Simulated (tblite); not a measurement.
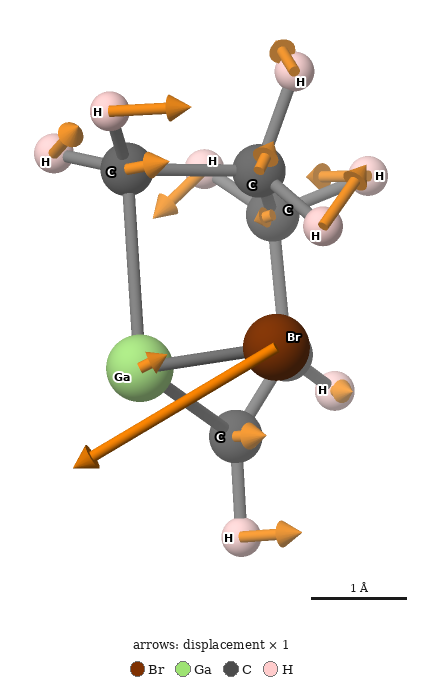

This is a relaxation of C5H8BrGa. The starting structure is drawn; orange arrows show the displacements, at their true length. The two geometries are superimposed by the best rigid fit.

Style: ball-and-stick. Shown from a free direction.

Computed with tblite, GFN2-xTB geometry optimisation, gas phase. 

Question: Atoms of which element are displaced furthest, and by how much?

Answer: Bromine: up to 2.53 Å, against 0.93 Å for hydrogen.

Question: What did the optimiser do to the structure, and how much energy did it gain?

Answer: After 104 geometry steps the energy has fallen by 26.0 kcal/mol. The Br atom moves most after the best rigid fit: 2.53 Å. By element the largest moves are Br 2.53 Å, H 0.93 Å, C 0.53 Å, Ga 0.33 Å. Some distances before and after: Br–Ga 2.611 → 2.305 Å, C–Ga 2.147 → 2.011 Å, C–Ga 2.161 → 2.050 Å, C–C 1.476 → 1.535 Å. Among the angles between lasting bonds that change: Br–Ga–C 98.7° → 128.4°, Ga–C–C 90.8° → 104.0°, Ga–C–H 114.5° → 125.9°. Among other motions, torsion angles change about C–C by about 30°, C–C by about 30°.

Timing: the GFN2-xTB geometry optimisation behind this (15 atoms in its input) took 1.3 s of wall time on one thread of Arm Neoverse N1, with a peak memory of 0.18 GiB. The host was shared with other jobs, which can slow a run.
